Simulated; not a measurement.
# LaN: infrared lines

LaN (space group F4̄3m, No. 216); a = 5.547 Å. Zone-centre modes computed with PBEsol by linear response, at the computed lattice constants. Each line is drawn with a width of 12 cm⁻¹, chosen for the plot; the lines are those of transverse modes, and the longitudinal ones of polar modes lie higher.

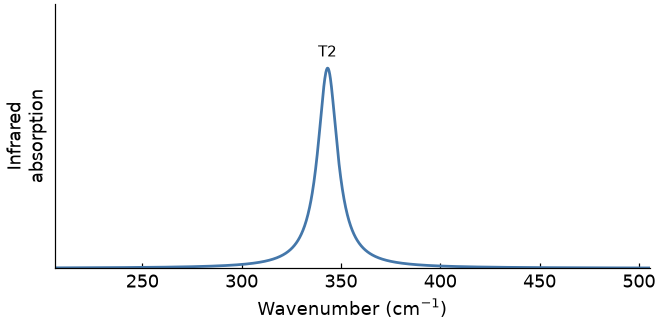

With two atoms in the primitive cell there are 3 optical modes. The two transverse ones lie at 343.3 cm⁻¹; the longitudinal one is lifted by its electric field. The vibrations raise the dielectric constant from 8.46 (electrons alone) to 18.87. By the Lyddane–Sachs–Teller relation the longitudinal partner of the single infrared mode then lies at 513 cm⁻¹.

This is a hypothetical crystal: its structure was drawn up for calculations, not measured.

Cost of the run (DFPT phonons, PBEsol, LaN, 2 atoms, k-mesh 8×8×8, cutoff 420 eV): 24 s of wall time on 2 threads of Arm Neoverse V2, shared host.
